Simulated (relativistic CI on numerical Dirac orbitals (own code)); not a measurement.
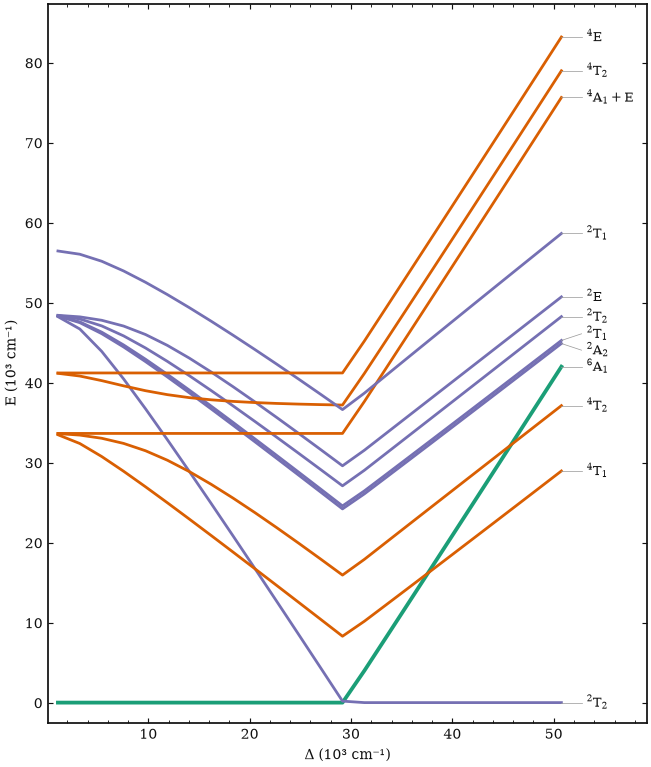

Energies of the terms of d⁵ in an octahedral field as Δ is swept, with B = 1,080 cm⁻¹, C = 4,570 cm⁻¹. Parametric ligand-field model of a d shell (Racah B and C, crystal field, no spin-orbit coupling), computed by exact diagonalisation. Parity subscripts are left off.

What does the diagram show?

The ground state changes: ⁶A₁ from Δ = 1,080 cm⁻¹, then ²T₂ from Δ = 31,320 cm⁻¹. This is a change of spin, from S = 2.5 to S = 0.5, between Δ = 29,160 cm⁻¹ and Δ = 31,320 cm⁻¹. At Δ = 31,320 cm⁻¹ the lowest spin-allowed transitions from ²T₂ go to ²A₂ at 26,100 cm⁻¹ (383 nm), ²T₁ at 26,500 cm⁻¹ (378 nm) and ²T₂ at 29,000 cm⁻¹ (344 nm).
